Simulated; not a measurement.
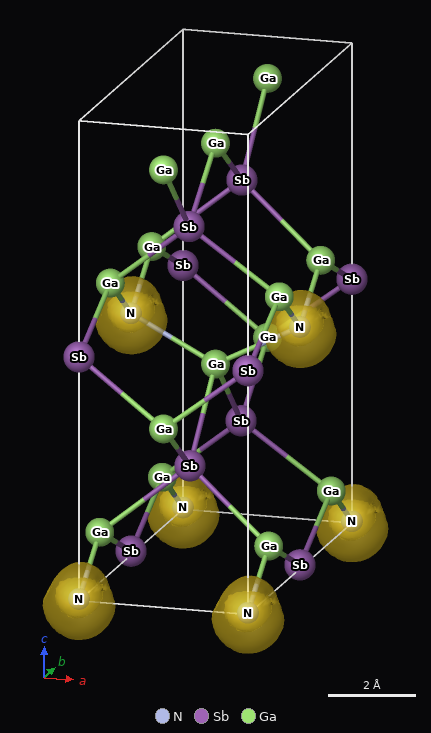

Figure. Ga4Sb3N. Isosurface of the ELF at 0.75 (yellow), seen slightly off an axis. Only the valence region is drawn (cores and ρ < 0.01 e/Å³ removed). Sticks mark near contacts.

Space group Amm2; started from the ordered alloy on zincblende lattice prototype, which need not be the ambient phase; computed pressure about 2 GPa in this cell.

All numbers below come from DFT, PBE, plane waves, PAW.

Core electrons are frozen (PAW), and the valence fields are smoothed inside the atomic spheres.

Question: Identify the bonds, lone pairs and shells in this picture.

Answer: At this value the surface marks out two regions wrapped around N (the valence shell of each), counted in one cell of 16 atoms. Any copies at cell faces, edges or corners count once.

Values along some short contacts:
Ga–N (2.01 Å): the ELF peaks at about 0.85 in the valence shell of N, 0.7 Å from its nucleus, and is about 0.45 at the midpoint. Ga–Sb (2.53 Å): the ELF peaks at about 0.65 between the atoms.

Run time: the PBE band structure behind this (8 atoms in its input) took 33 s on 4 threads of Arm Neoverse V1, with a peak memory of 1.1 GiB. Command: `dft run input.yaml --threads 4 --pin off --max-ram 6451MiB --backend cpu --events-out ev --progress --plain --runs-dir out`. The host was shared, and the program was a development build.
